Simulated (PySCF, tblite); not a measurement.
# C₃H₁₄GeO₂Si₂: geometry, infrared bands and NMR shifts

Wanted: the infrared bands and NMR shifts of C₃H₁₄GeO₂Si₂ (`CCC[Si@H]([GeH3])O[SiH2]O`), by calculation.

The runs use tblite 0.8.0 and PySCF 2.14.0, with density-fitted response routines of our own; the level of theory stands in each step. All values are computed, except where a source is named. Atoms count from 0, in the outputs and in this text.

## 1. The molecule as given

22 atoms, charge 0, multiplicity 1; geometry from: force field or distance geometry start.

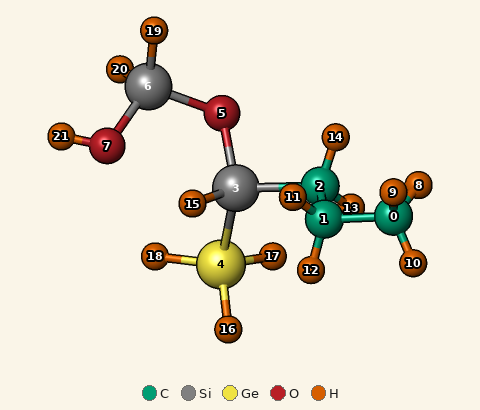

As it starts; carbon teal, silicon grey, germanium yellow, oxygen red, hydrogen orange, atoms numbered.

## 2. Geometry optimisation with GFN2-xTB

What the job is given:

```
{"job": {"kind": "relax", "xc": "GFN2-xTB", "basis": "xTB"}, "charge": 0, "multiplicity": 1}
C      3.474200    -0.040200    -0.359300
C      2.061800     0.522200    -0.213100
C      1.151000    -0.663700     0.014500
Si    -0.609900    -0.036300     0.202200
Ge    -1.260300    -0.022900     2.434900
O     -1.571900    -1.147100    -0.721600
Si    -2.833200    -0.369200    -1.561800
O     -2.866800     1.282000    -1.100600
H      3.395600    -1.150600    -0.401700
H      3.830800     0.316700    -1.355000
H      4.117300     0.328900     0.434400
H      1.739500     1.091500    -1.089000
H      2.032100     1.176900     0.705400
H      1.443500    -1.255000     0.893800
H      1.231500    -1.320400    -0.863000
H     -0.761500     1.334700    -0.277000
H     -0.446800     1.076300     3.150400
H     -0.904400    -1.386000     3.038600
H     -2.791200     0.227000     2.540400
H     -2.632600    -0.558300    -2.986400
H     -4.074300    -1.080000    -1.132800
H     -3.734600     1.692700    -1.354200
```

Launch:

```console
$ OMP_NUM_THREADS=1 python probes_run.py task.json out
```

This one command runs all jobs of the session in turn.

Standard output:

```text
step      E/eV     max force
  0    -740.05062    2.908
  1    -740.40630    2.015
  2    -740.65252    1.548
  3    -740.72591    1.097
  4    -740.80811    0.691
  5    -740.83548    0.590
  6    -740.90065    0.441
  7    -740.91971    0.309
  8    -740.94008    0.328
  9    -740.95390    0.387
 10    -740.96868    0.314
 11    -740.97887    0.208
 12    -740.98625    0.218
 13    -740.99444    0.245
 14    -741.00382    0.241
 15    -741.01102    0.165
 16    -741.01609    0.148
 17    -741.02073    0.154
 18    -741.02562    0.177
 19    -741.03069    0.162
 20    -741.03507    0.142
 21    -741.03881    0.149
 22    -741.04293    0.170
 23    -741.04759    0.145
 24    -741.05135    0.113
 25    -741.05384    0.106
 26    -741.05577    0.112
 27    -741.05794    0.135
 28    -741.06068    0.122
 29    -741.06350    0.108
 30    -741.06593    0.104
 31    -741.06815    0.107
 32    -741.07071    0.124
 33    -741.07361    0.107
 34    -741.07626    0.112
 35    -741.07841    0.118
 36    -741.08018    0.098
 37    -741.08184    0.079
 38    -741.08343    0.086
 39    -741.08480    0.083
 40    -741.08598    0.094
 41    -741.08729    0.086
 42    -741.08909    0.101
 43    -741.09110    0.093
 44    -741.09291    0.086
 45    -741.09452    0.086
 46    -741.09592    0.093
 47    -741.09743    0.087
 48    -741.09919    0.096
 49    -741.10123    0.095
 50    -741.10342    0.100
 51    -741.10557    0.096
 52    -741.10756    0.081
 53    -741.10922    0.095
 54    -741.11044    0.077
 55    -741.11162    0.097
 56    -741.11271    0.110
 57    -741.11369    0.093
 58    -741.11442    0.059
 59    -741.11499    0.049
 60    -741.11542    0.053
 61    -741.11583    0.053
 62    -741.11622    0.047
 63    -741.11670    0.063
 64    -741.11731    0.072
 65    -741.11799    0.084
 66    -741.11861    0.070
 67    -741.11915    0.050
 68    -741.11965    0.064
 69    -741.12047    0.086
 70    -741.12217    0.127
 71    -741.12558    0.166
 72    -741.12785    0.258
 73    -741.13138    0.161
 74    -741.13563    0.168
 75    -741.13898    0.201
 76    -741.14424    0.257
 77    -741.14957    0.253
 78    -741.15563    0.156
 79    -741.16015    0.289
 80    -741.16686    0.244
 81    -741.17511    0.173
 82    -741.18285    0.176
 83    -741.18611    0.140
 84    -741.19067    0.259
 85    -741.19558    0.185
 86    -741.19981    0.143
 87    -741.20623    0.195
 88    -741.20848    0.164
 89    -741.21128    0.116
 90    -741.21563    0.080
 91    -741.21648    0.079
 92    -741.21827    0.085
 93    -741.22030    0.094
 94    -741.22311    0.142
 95    -741.22571    0.129
 96    -741.22767    0.095
 97    -741.22908    0.116
 98    -741.23070    0.099
 99    -741.23313    0.110
100    -741.23517    0.108
101    -741.23640    0.089
102    -741.23749    0.070
103    -741.23850    0.064
104    -741.23934    0.057
105    -741.23993    0.048
106    -741.24042    0.044
107    -741.24085    0.042
108    -741.24122    0.035
109    -741.24151    0.035
110    -741.24175    0.038
111    -741.24196    0.029
112    -741.24215    0.025
113    -741.24234    0.025
114    -741.24253    0.027
115    -741.24276    0.031
116    -741.24302    0.033
117    -741.24328    0.032
118    -741.24352    0.035
119    -741.24376    0.039
120    -741.24404    0.055
121    -741.24441    0.057
122    -741.24480    0.045
123    -741.24522    0.047
124    -741.24572    0.050
125    -741.24635    0.070
126    -741.24697    0.065
127    -741.24746    0.038
128    -741.24782    0.039
129    -741.24822    0.044
130    -741.24882    0.073
131    -741.24958    0.092
132    -741.25030    0.081
133    -741.25092    0.073
134    -741.25155    0.071
135    -741.25234    0.089
136    -741.25333    0.096
137    -741.25434    0.069
138    -741.25519    0.082
139    -741.25615    0.063
140    -741.25761    0.086
141    -741.25888    0.092
142    -741.26037    0.114
143    -741.26191    0.130
144    -741.26371    0.145
145    -741.26707    0.178
146    -741.27122    0.181
147    -741.27380    0.171
148    -741.27765    0.123
149    -741.27998    0.129
150    -741.28285    0.100
151    -741.28418    0.225
152    -741.28768    0.130
153    -741.29129    0.113
154    -741.29748    0.120
155    -741.30006    0.148
156    -741.30214    0.137
157    -741.30342    0.226
158    -741.30530    0.104
159    -741.30662    0.109
160    -741.30851    0.097
161    -741.31090    0.075
162    -741.31252    0.093
163    -741.31422    0.102
164    -741.31614    0.096
165    -741.31877    0.220
166    -741.32148    0.130
167    -741.32449    0.118
168    -741.32699    0.102
169    -741.32855    0.104
170    -741.33075    0.085
171    -741.33207    0.127
172    -741.33314    0.067
173    -741.33421    0.058
174    -741.33548    0.090
175    -741.33660    0.136
176    -741.33853    0.095
177    -741.34099    0.094
178    -741.34183    0.156
179    -741.34407    0.096
180    -741.34545    0.078
181    -741.34704    0.071
182    -741.34887    0.097
183    -741.35044    0.101
184    -741.35178    0.168
185    -741.35234    0.114
186    -741.35384    0.083
187    -741.35480    0.100
188    -741.35579    0.080
189    -741.35646    0.080
190    -741.35736    0.091
191    -741.35822    0.104
192    -741.35928    0.105
193    -741.36032    0.084
194    -741.36157    0.067
195    -741.36283    0.094
196    -741.36388    0.098
197    -741.36478    0.079
198    -741.36582    0.066
199    -741.36657    0.059
200    -741.36721    0.054
201    -741.36763    0.040
202    -741.36791    0.034
203    -741.36823    0.033
204    -741.36861    0.032
205    -741.36902    0.039
206    -741.36939    0.044
207    -741.36968    0.036
208    -741.36990    0.037
209    -741.37008    0.047
210    -741.37027    0.039
211    -741.37049    0.034
212    -741.37082    0.043
213    -741.37129    0.057
214    -741.37190    0.065
215    -741.37254    0.050
216    -741.37307    0.048
217    -741.37364    0.067
218    -741.37434    0.081
219    -741.37502    0.084
220    -741.37578    0.064
221    -741.37678    0.066
222    -741.37780    0.080
223    -741.37944    0.076
224    -741.38057    0.094
225    -741.38046    0.146
226    -741.38245    0.117
227    -741.38312    0.055
228    -741.38444    0.087
229    -741.38624    0.094
230    -741.38779    0.095
231    -741.39075    0.101
232    -741.39399    0.169
233    -741.39249    0.334
234    -741.40033    0.176
235    -741.40306    0.214
236    -741.40602    0.084
237    -741.40784    0.082
238    -741.41079    0.123
239    -741.41355    0.123
240    -741.41727    0.186
241    -741.42081    0.161
242    -741.42483    0.234
243    -741.42765    0.148
244    -741.43159    0.125
245    -741.43420    0.185
246    -741.43818    0.188
247    -741.44335    0.122
248    -741.44743    0.107
249    -741.45024    0.144
250    -741.45290    0.114
251    -741.45554    0.100
252    -741.45811    0.137
253    -741.45975    0.105
254    -741.46099    0.096
255    -741.46186    0.085
256    -741.46257    0.065
257    -741.46321    0.049
258    -741.46365    0.058
259    -741.46410    0.062
260    -741.46454    0.044
261    -741.46492    0.043
262    -741.46521    0.035
263    -741.46547    0.037
264    -741.46576    0.039
265    -741.46602    0.034
266    -741.46621    0.029
267    -741.46639    0.027
268    -741.46663    0.033
269    -741.46691    0.037
270    -741.46717    0.031
271    -741.46734    0.025
272    -741.46745    0.017
273    -741.46753    0.017
274    -741.46760    0.015
275    -741.46766    0.018
276    -741.46772    0.018
277    -741.46778    0.016
278    -741.46783    0.017
279    -741.46787    0.015
280    -741.46792    0.019
281    -741.46797    0.018
282    -741.46802    0.016
283    -741.46807    0.016
284    -741.46813    0.019
285    -741.46820    0.020
286    -741.46827    0.019
287    -741.46833    0.013
288    -741.46837    0.010
289    -741.46839    0.010
290    -741.46842    0.008
```

The steps of the relaxation: (not every step is listed)

| step | energy from step 0 (eV) | largest force (eV/Å) |
| --- | --- | --- |
| 0 | 0.0000 | 2.9075 |
| 1 | -0.3557 | 2.0149 |
| 2 | -0.6019 | 1.5481 |
| 3 | -0.6753 | 1.0966 |
| 4 | -0.7575 | 0.6912 |
| 5 | -0.7849 | 0.5898 |
| 6 | -0.8500 | 0.4408 |
| 7 | -0.8691 | 0.3087 |
| 8 | -0.8895 | 0.3279 |
| 35 | -1.0278 | 0.1176 |
| 62 | -1.0656 | 0.0470 |
| 89 | -1.1607 | 0.1165 |
| 116 | -1.1924 | 0.0334 |
| 143 | -1.2113 | 0.1300 |
| 170 | -1.2801 | 0.0850 |
| 197 | -1.3142 | 0.0794 |
| 224 | -1.3300 | 0.0938 |
| 251 | -1.4049 | 0.0999 |
| 278 | -1.4172 | 0.0170 |
| 285 | -1.4176 | 0.0202 |
| 286 | -1.4176 | 0.0193 |
| 287 | -1.4177 | 0.0128 |
| 288 | -1.4178 | 0.0105 |
| 289 | -1.4178 | 0.0105 |
| 290 | -1.4178 | 0.0081 |

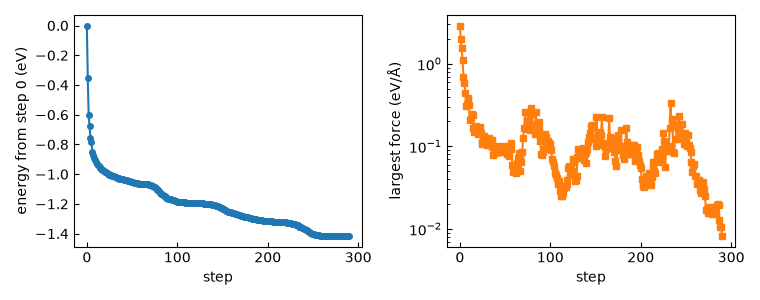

Energy and force, step by step.

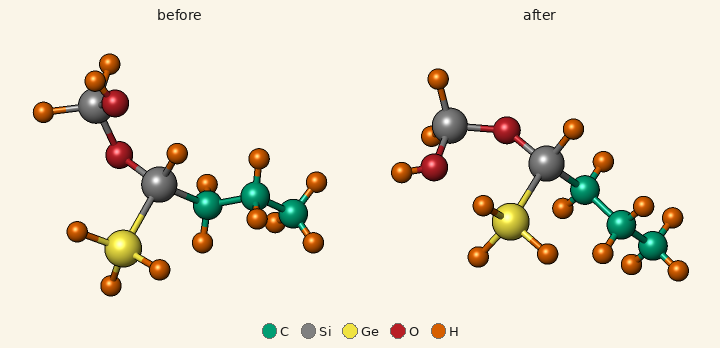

Before and after, at one scale.

Close pairs (by a distance rule), those that changed most:

| bond | before (Å) | after (Å) | change (Å) |
| --- | --- | --- | --- |
| Si3–O5 | 1.736 | 1.636 | -0.100 |
| O5–Si6 | 1.704 | 1.609 | -0.095 |
| Si6–O7 | 1.715 | 1.633 | -0.082 |
| Ge4–H18 | 1.555 | 1.501 | -0.054 |
| O7–H21 | 0.993 | 0.953 | -0.040 |
| Si6–H20 | 1.493 | 1.457 | -0.036 |
| C1–H12 | 1.128 | 1.094 | -0.034 |
| Ge4–H17 | 1.533 | 1.503 | -0.030 |

The final coordinates are the input of the step that follows.

## 3. Infrared spectrum with GFN2-xTB

What the job is given:

```
{"job": {"kind": "ir", "xc": "GFN2-xTB", "basis": "xTB"}, "charge": 0, "multiplicity": 1}
C      3.542173    -0.475023     0.167539
C      2.224705     0.289347     0.224363
C      1.160114    -0.331231    -0.671340
Si    -0.467032     0.645506    -0.603244
Ge    -1.243882     0.935385     1.576849
O     -1.542446    -0.185432    -1.513887
Si    -3.036725    -0.740716    -1.297169
O     -3.370254    -0.336807     0.249052
H      3.938113    -0.474351    -0.846231
H      4.280317    -0.020659     0.824585
H      3.396794    -1.508060     0.477100
H      2.392523     1.324757    -0.080754
H      1.861149     0.307379     1.256549
H      0.995007    -1.367390    -0.364978
H      1.528621    -0.366355    -1.698274
H     -0.349325     1.926123    -1.317961
H     -0.210423     1.639351     2.433218
H     -1.536426    -0.289795     2.396039
H     -2.447766     1.806779     1.784016
H     -3.922370    -0.022894    -2.204001
H     -2.992984    -2.190584    -1.438974
H     -4.210295    -0.545945     0.646652
```

Standard output:

```text
mode    cm-1     km/mol
  1      17.5      2.16
  2      45.1      0.62
  3      60.3      1.06
  4      72.1      0.03
  5     103.3      3.38
  6     115.9      1.20
  7     152.7      4.66
  8     180.4     10.37
  9     226.0      0.91
 10     233.9      0.04
 11     249.9     11.78
 12     306.2     44.71
 13     312.6     51.45
 14     337.7     11.51
 15     378.8      9.98
 16     402.9     34.99
 17     450.4     47.93
 18     579.1     54.23
 19     585.1     89.20
 20     614.1    169.91
 21     630.4     49.65
 22     681.1    192.97
 23     730.7     96.34
 24     762.9    154.96
 25     771.4    201.88
 26     783.9    175.27
 27     819.6    175.18
 28     839.7    160.27
 29     844.9    313.40
 30     867.4    272.13
 31     895.5    115.89
 32     917.0    136.32
 33     953.0      3.71
 34    1000.8     20.69
 35    1048.0    652.76
 36    1076.6      5.23
 37    1121.3      3.53
 38    1222.6      0.33
 39    1236.1      7.09
 40    1282.1      0.22
 41    1351.8      7.54
 42    1414.2      1.32
 43    1475.7      1.61
 44    1495.8      0.81
 45    1503.8      3.09
 46    1505.9      1.23
 47    1875.4    360.03
 48    1966.4    517.48
 49    2007.6    505.15
 50    2167.1    349.84
 51    2288.2    429.42
 52    2314.1    156.83
 53    2939.2     21.37
 54    2952.7     57.66
 55    2972.1     41.86
 56    2973.6     39.20
 57    3025.7     51.56
 58    3029.0     48.64
 59    3034.8     35.57
 60    3687.1     29.20
```

The strongest bands and the atoms that carry them (share of the mass-weighted mode):

| cm⁻¹ | km/mol | atoms |
| --- | --- | --- |
| 845 | 313.4 | H21 20 %, H17 12 %, H18 10 % |
| 867 | 272.1 | O7 42 %, Si6 32 % |
| 1048 | 652.8 | O5 73 %, Si6 14 % |
| 1875 | 360.0 | H16 73 %, H17 15 %, H18 11 % |
| 1966 | 517.5 | H17 50 %, H16 26 %, H18 23 % |
| 2008 | 505.1 | H18 64 %, H17 34 % |
| 2167 | 349.8 | H15 97 % |
| 2288 | 429.4 | H20 60 %, H19 35 % |

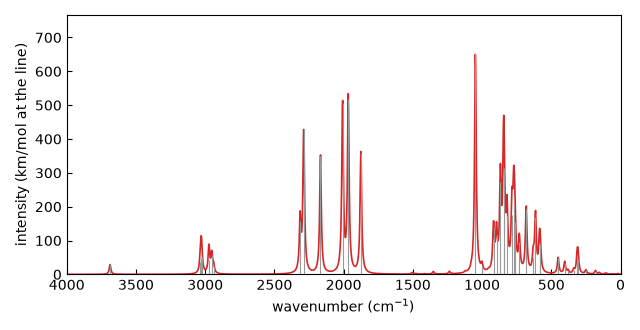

The infrared spectrum from these modes, unscaled. Lines are broadened to a width of 14 cm⁻¹ (Lorentzian).

## 4. NMR shieldings: PBE0/pcSseg-1

Same as in step 3 but for these lines:

```diff
@@ -1,2 +1,2 @@
-{"job": {"kind": "ir", "xc": "GFN2-xTB", "basis": "xTB"}, "charge": 0, "multiplicity": 1}
+{"job": {"kind": "nmr", "xc": "PBE0", "basis": "pcSseg-1"}, "charge": 0, "multiplicity": 1}
 C      3.542173    -0.475023     0.167539
```

With the program's defaults for keys left out, this is: GIAO PBE0/pcSseg-1 NMR shielding, non-relativistic, gas phase.

Standard output:

```text
coarse grid: 80752 points
cycle   1  E = -2927.9819766934  dE =  1.425e-01  |g| = 1.325e+00  |ddm| = 4.260e+00
cycle   2  E = -2927.6832902175  dE =  2.987e-01  |g| = 1.788e+00  |ddm| = 2.285e+00
cycle   3  E = -2928.2047950399  dE = -5.215e-01  |g| = 2.358e-01  |ddm| = 1.712e+00
cycle   4  E = -2928.2135975021  dE = -8.802e-03  |g| = 7.782e-02  |ddm| = 2.262e-01
cycle   5  E = -2928.2144282920  dE = -8.308e-04  |g| = 1.905e-02  |ddm| = 6.795e-02
cycle   6  E = -2928.2144920300  dE = -6.374e-05  |g| = 6.070e-03  |ddm| = 1.715e-02
cycle   7  E = -2928.2144976619  dE = -5.632e-06  |g| = 1.157e-03  |ddm| = 5.301e-03
final grid: 168144 points
cycle   8  E = -2928.2145221437  dE =  7.402e-08  |g| = 1.614e-03  |ddm| = 3.453e-03
cycle   9  E = -2928.2145216539  dE =  4.898e-07  |g| = 2.373e-03  |ddm| = 3.130e-03
cycle  10  E = -2928.2145226252  dE = -9.713e-07  |g| = 1.574e-04  |ddm| = 1.740e-03
cycle  11  E = -2928.2145226302  dE = -4.978e-09  |g| = 3.758e-05  |ddm| = 1.579e-04
cycle  12  E = -2928.2145226304  dE = -2.224e-10  |g| = 5.349e-06  |ddm| = 3.569e-05
converged SCF energy = -2928.2145226304

GIAO shielding tensors (ppm)
atom      isotropic    diamagn.    paramagn.     s11        s22        s33       span
  0 C      166.143     244.201     -78.058    152.436    157.975    188.019     35.583
  1 C      167.228     249.613     -82.384    161.718    167.587    172.379     10.661
  2 C      162.383     257.093     -94.710    140.766    159.966    186.417     45.651
  3 Si     353.409     880.608    -527.199    307.951    348.482    403.796     95.846
  4 Ge    1709.196    2760.276   -1051.080   1688.940   1701.695   1736.953     48.013
  5 O      284.931     399.797    -114.867    234.549    279.522    340.721    106.171
  6 Si     382.200     880.548    -498.347    371.971    378.837    395.792     23.821
  7 O      282.429     392.387    -109.959    246.943    266.302    334.040     87.097
  8 H       30.728      27.982       2.746     26.575     28.689     36.921     10.345
  9 H       30.335      26.812       3.523     25.420     27.546     38.040     12.620
 10 H       30.743      28.939       1.805     26.616     29.220     36.393      9.777
 11 H       30.588      32.031      -1.444     25.142     30.986     35.634     10.492
 12 H       30.390      33.712      -3.323     23.328     31.619     36.223     12.895
 13 H       30.714      35.532      -4.818     26.983     30.584     34.576      7.594
 14 H       30.327      33.552      -3.225     25.843     29.901     35.236      9.393
 15 H       26.041      30.002      -3.961     22.810     24.621     30.692      7.882
 16 H       28.701      31.663      -2.962     21.201     24.247     40.656     19.456
 17 H       28.336      32.342      -4.005     22.028     23.985     38.996     16.968
 18 H       28.300      31.202      -2.903     21.187     24.027     39.684     18.497
 19 H       26.576      27.704      -1.127     22.948     23.757     33.025     10.077
 20 H       26.577      29.458      -2.881     23.023     24.038     32.669      9.646
 21 H       30.523      30.356       0.168     22.063     24.958     44.549     22.486
```

Run time: 1.9 min. Hardware: 1 thread of Arm Neoverse N1, shared host; peak memory 1.2 GiB.

Shifts follow as δ = σ(reference) − σ, with reference shieldings (ppm) from runs at the same level and on the same kind of geometry: ¹H TMS 31.72, ¹³C TMS 186.9, ²⁹Si TMS 349.2, ¹⁷O H2O 336.1, ⁷³Ge GeMe4 1331. The references are single molecules in the gas phase, so shifts against H2O, NH3, PH3, H3PO4 or CFCl3 are not on the usual liquid scales and can be off by tens of ppm. Atoms listed in one row are averaged.

| atoms | environment | σ (ppm) | δ (ppm) |
| --- | --- | --- | --- |
| C2 | sp3 CH2 bonded to Si | 162.4 | 24.5 |
| C0 | methyl carbon | 166.1 | 20.8 |
| C1 | sp3 CH2 | 167.2 | 19.7 |
| H15 | hydrogen on a silicon bonded to C, Ge, O | 26.04 | 5.68 |
| H19 | hydrogen on a silicon bonded to 2 O | 26.58 | 5.14 |
| H20 | hydrogen on a silicon bonded to 2 O | 26.58 | 5.14 |
| H16, H17, H18 | hydrogen on a germanium bonded to Si | 28.45 | 3.27 |
| H14 | hydrogen on an sp3 CH2 bonded to Si | 30.33 | 1.39 |
| H12 | hydrogen on an sp3 CH2 | 30.39 | 1.33 |
| H21 | hydrogen on an oxygen bonded to Si | 30.52 | 1.19 |
| H11 | hydrogen on an sp3 CH2 | 30.59 | 1.13 |
| H8, H9, H10 | hydrogen on a methyl carbon | 30.60 | 1.11 |
| H13 | hydrogen on an sp3 CH2 bonded to Si | 30.71 | 1.00 |
| Si3 | silicon bonded to C, Ge, O, H | 353.4 | -4.3 |
| Si6 | silicon bonded to 2 O, 2 H | 382.2 | -33.0 |
| Ge4 | germanium bonded to Si, 3 H | 1709 | -378 |
| O7 | oxygen bonded to Si, H | 282.4 | 53.7 |
| O5 | oxygen bonded to 2 Si | 284.9 | 51.1 |

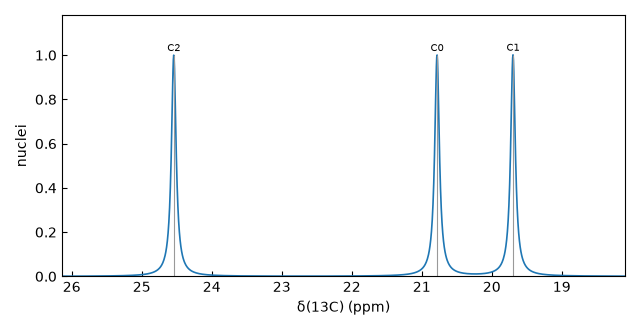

¹³C lines at the computed shifts, without couplings. Lines are broadened to a width of 0.08 ppm (Lorentzian).

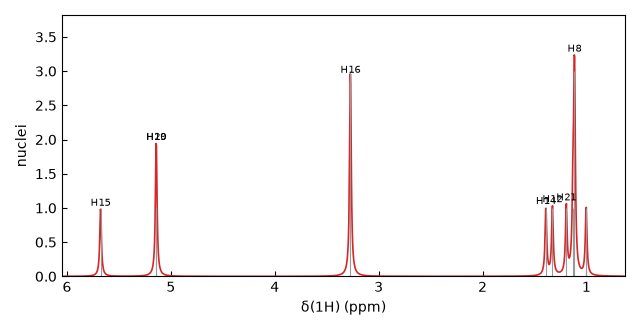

¹H lines at the computed shifts, without couplings. Lines are broadened to a width of 0.02 ppm (Lorentzian).

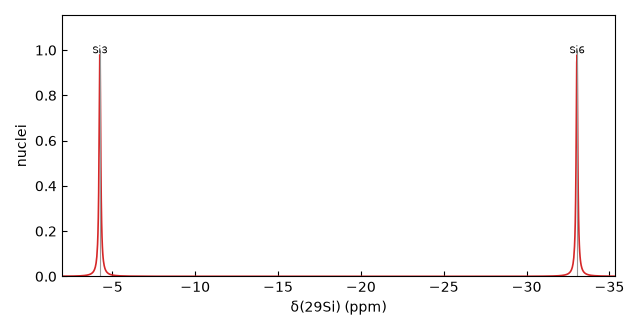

²⁹Si lines at the computed shifts, without couplings. Lines are broadened to a width of 0.12 ppm (Lorentzian).

Charges from the same density, by scheme (e):

| atoms | Mulliken | IAO | Hirshfeld | ESP fit |
| --- | --- | --- | --- | --- |
| C0 | -0.25 | -0.41 | -0.12 | -0.43 |
| C1 | -0.32 | -0.24 | -0.07 | 0.39 |
| C2 | -0.55 | -0.54 | -0.16 | -0.44 |
| Si3 | 0.95 | 0.90 | 0.35 | 0.53 |
| Ge4 | -0.23 | 0.14 | 0.16 | 0.04 |
| O5 | -0.74 | -0.88 | -0.30 | -0.46 |
| Si6 | 1.00 | 1.23 | 0.46 | 0.73 |
| O7 | -0.58 | -0.79 | -0.27 | -0.65 |

Mulliken charges:

C0 -0.25; C1 -0.32; C2 -0.55; Si3 0.95; Ge4 -0.23; O5 -0.74; Si6 1.00; O7 -0.58; H8 0.11; H9 0.11; H10 0.11; H11 0.13; H12 0.14; H13 0.14; H14 0.14; H15 -0.08; H16 -0.02; H17 -0.01; H18 -0.01; H19 -0.15; H20 -0.15; H21 0.26

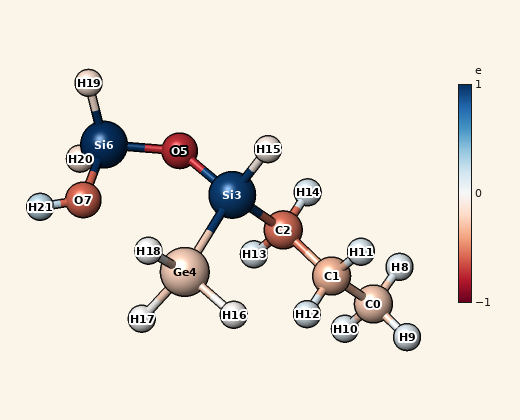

Mulliken charges, as colours on the atoms.

Mayer bond orders: C0–C1 1.06, C1–C2 1.02, C2–Si3 0.90, Si3–Ge4 0.88, Si3–O5 0.87, O5–Si6 0.99, Si6–O7 0.98.

## 5. Results

```
                                                              quantity                                                           value
                             strongest single infrared mode (GFN2-xTB)                                           1048 cm⁻¹, 653 km/mol
                                          zero-point energy (GFN2-xTB)                                                   99.9 kcal/mol
                                ¹³C shifts against TMS (PBE0/pcSseg-1)                                            24.5, 20.8, 19.7 ppm
¹H shifts against TMS (PBE0/pcSseg-1, means over atoms taken as alike)  5.68, 5.14, 5.14, 3.27, 1.39, 1.33, 1.19, 1.13, 1.11, 1.00 ppm
                               ²⁹Si shifts against TMS (PBE0/pcSseg-1)                                                 -4.3, -33.0 ppm
                             ⁷³Ge shifts against GeMe4 (PBE0/pcSseg-1)                                                        -378 ppm
                                ¹⁷O shifts against H2O (PBE0/pcSseg-1)                                                  53.7, 51.1 ppm
```

**Reading.** The optimisation took 290 steps and gained 1.418 eV; among the close pairs (by a distance rule), Si3–O5 changed most, from 1.736 to 1.636 Å. No mode is imaginary among the 60: a minimum at this level. The strongest single mode, at 1048 cm⁻¹, moves mainly O5. Unscaled tight-binding wavenumbers are off by several per cent, some by more. Its intensities can rank the bands wrongly. At PBE0/pcSseg-1: Shielding is most anisotropic at O5 (span 106 ppm, paramagnetic term -115 ppm). Spin-orbit coupling is left out, which matters for shieldings and couplings at and beside the heavy atoms.
